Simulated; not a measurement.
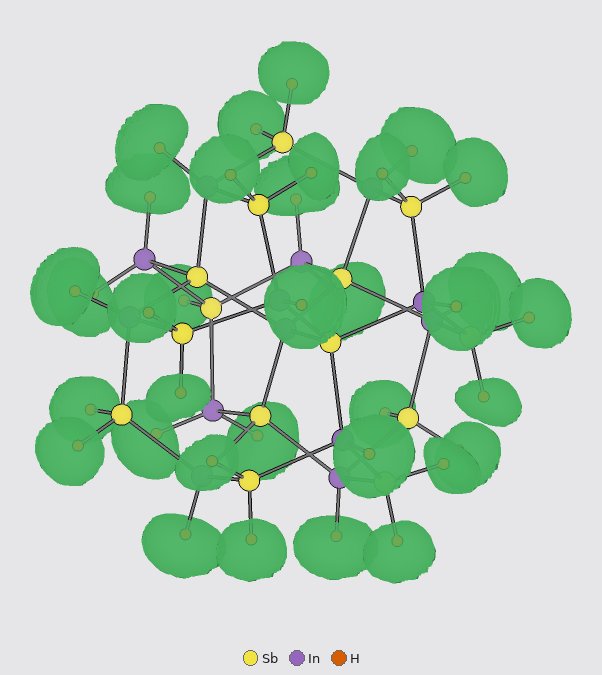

Figure 1: H$_{34}$In$_{13}$Sb$_{14}$ (In13Sb14 wurtzite other sphere) (charge +1). Isosurface of the electron localisation function at 0.9 (green), seen at a tilt. Core shells and regions of very low density are left out.

Geometry: PBE-D4/def2-SVP; core potentials replace the inner electrons of Sb and In.

Computed with RKS PBE0-D4/def2-SVP.

H$_{34}$In$_{13}$Sb$_{14}$ (charge +1), 61 atoms.

Q: Identify the bonds, lone pairs and shells in this picture.

A: At this value the surface marks out 34 regions around hydrogen nuclei.

Values along some short contacts:
In–Sb (2.81 Å): the ELF is about 0.65 at the midpoint. Sb–H (1.71 Å): the ELF climbs to about 1 towards the hydrogen.

Timing: the PBE0-D4/def2-SVP single point behind this (61 atoms in its input) took 9 s (wall time) on one NVIDIA H100 GPU, with 10 threads of AMD EPYC 7R13. The host was shared with other jobs. The program was a development build.
